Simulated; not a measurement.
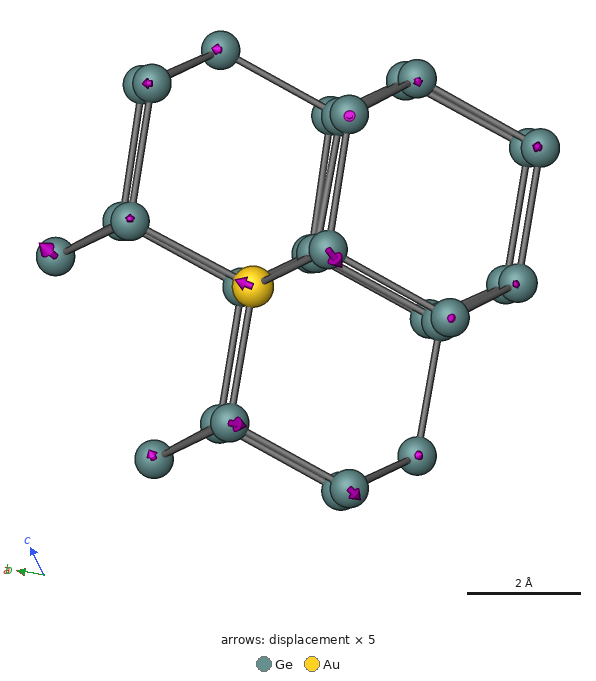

This is a relaxation of a defect cell of composition Ge127Au (cell charge +1). The starting structure is drawn; purple arrows show the displacements, magnified 5 times.

Style: ball-and-stick. Shown: the atoms within 5.0 Å of the atom that moves most (axes of the cell of the calculation), from a free direction.

The atoms of the start lie slightly off their symmetric places, so part of the fall in energy undoes that.

The calculation used DFT, PBEsol, PAW, plane waves. Settings: plane-wave cutoff 420 eV; k-point mesh 1 × 1 × 1; mesh shifted by (0.25, 0.25, 0.25); no spin polarisation; atoms relaxed in a fixed cell; force threshold 0.03 eV/Å; at most 80 steps.

> What did the optimiser do to the structure, and how much energy did it gain?

A Ge atom moves most: 0.11 Å along [−3 −1 0]. Largest moves by element: Ge 0.11 Å, Au 0.07 Å. The lattice vectors keep their values. Near-neighbour distances that change, for instance: Ge–Ge 2.533 → 2.422 Å, Ge–Ge 2.484 → 2.422 Å, Au–Ge 2.475 → 2.416 Å, Ge–Ge 2.404 → 2.457 Å. Bond angles that change, for instance: Ge–Ge–Au 112.4° → 107.2°, Ge–Au–Ge 111.6° → 106.6°, Ge–Ge–Au 108.7° → 113.2°. The energy falls by 0.916 eV per cell of the calculation in 3 geometry steps. Largest force component: 0.83 eV/Å at the start, 0.01 eV/Å at the end. Cost: 20 s on 1 × NVIDIA GB300 Max-Q with 8 threads of Arm Neoverse-V2, peak memory 3.2 GiB.

Limits of the set-up: the cell is charged, on a uniform background, and energies carry no finite-size correction.
